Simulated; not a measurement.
System: YMg₂TaO₆, space group P1 (No. 1), 10 atoms in the cell.

```
Y Ta Mg O
1.0
    -0.05760    3.90755    3.92914
     3.77127   -0.01298    3.88451
     3.71973    3.81139    0.03857
Y Ta Mg O
1 1 2 6
Cartesian
  -0.0456 3.8989 3.9165
  3.7159 3.8189 3.9090
  1.8844 1.9308 1.9485
  5.5738 5.7993 5.8935
  1.8878 3.8764 3.9320
  3.7118 1.9936 3.9228
  5.5215 3.8303 3.9185
  3.6948 5.7029 3.9402
  3.7000 3.8384 2.0534
  3.7409 3.8911 5.7665
```

Computed with an electronic-structure code: DFT with r2SCAN, PAW plane waves, no spin polarisation, 4×4×4 k mesh, 500 eV cutoff, Fermi-Dirac smearing of 0.1 eV.

What will the density of states look like?

There is a gap; over the k points computed it is 2.05 eV. By projected weight, the top eV of the valence band is O 2p almost alone.

The structure was built from a prototype or by substitution, so it need not be a known phase. The atoms aren't at rest in this cell (largest force 1.7 eV/Å), so the relaxed material can differ. The cell is at 50 GPa in this functional. Spin-orbit coupling is left out, which matters for Ta.

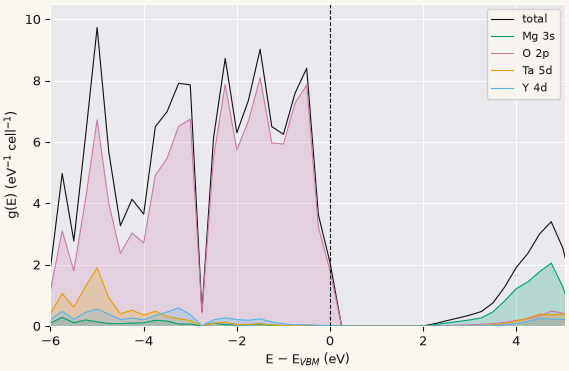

Density of states. Energies are counted from the top of the valence band. The partial curves are projected on Löwdin-orthogonalised atomic shells.

Time and hardware: the run behind this (10 atoms in its input) took 10 s of wall time on 2 threads (processor not recorded). The program was a development build.
